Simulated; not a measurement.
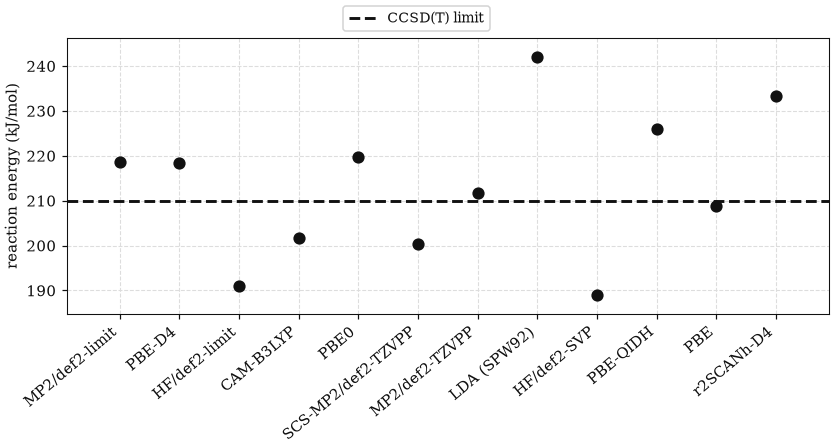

Electronic reaction energy of Si₃H₇OF (F[SiH]([SiH3])O[SiH3]) → SiH₃F (F[SiH3]) + Si₂H₄O ([SiH]O[SiH3]) [singlet] (SMILES in brackets) at several levels (functionals in def2-TZVPP unless a basis is named), isolated molecules at PBE0-D4 triple-zeta geometries, minima by their frequencies, no zero-point or thermal terms. The line is frozen-core CCSD(T) at the basis limit (MP2 extrapolated from triple and quadruple zeta, plus CCSD(T) less MP2 in a smaller set). PBE-QIDH holds a correlation term that converges slowly with the basis, so part of the distance to the limit is basis error. No dispersion term is added to CAM-B3LYP, PBE0, PBE-QIDH and PBE. The distance of SCS-MP2/def2-TZVPP, MP2/def2-TZVPP and HF/def2-SVP to the limit includes basis error. The limit lies 6.9 kJ/mol from CCSD(T)/def2-TZVPP, so the line itself is uncertain by a part of that.

**Which level comes closest to the line (CCSD(T) limit), and which misses most?**

Closest PBE (208.9 kJ/mol), against 209.9 kJ/mol; farthest LDA (SPW92) (242.0 kJ/mol).

**Give the values.**

| level | kJ/mol | less CCSD(T) limit |
| --- | --- | --- |
| MP2/def2-limit | 218.5 | 8.6 |
| PBE-D4 | 218.5 | 8.6 |
| HF/def2-limit | 191.0 | −18.9 |
| CAM-B3LYP | 201.6 | −8.3 |
| PBE0 | 219.8 | 9.9 |
| SCS-MP2/def2-TZVPP | 200.4 | −9.5 |
| MP2/def2-TZVPP | 211.7 | 1.8 |
| LDA (SPW92) | 242.0 | 32.1 |
| HF/def2-SVP | 189.1 | −20.8 |
| PBE-QIDH | 226.0 | 16.1 |
| PBE | 208.9 | −1.0 |
| r2SCANh-D4 | 233.3 | 23.4 |
| CCSD(T) limit | 209.9 | 0.0 |

Known limits of this run: one conformer of each flexible molecule.
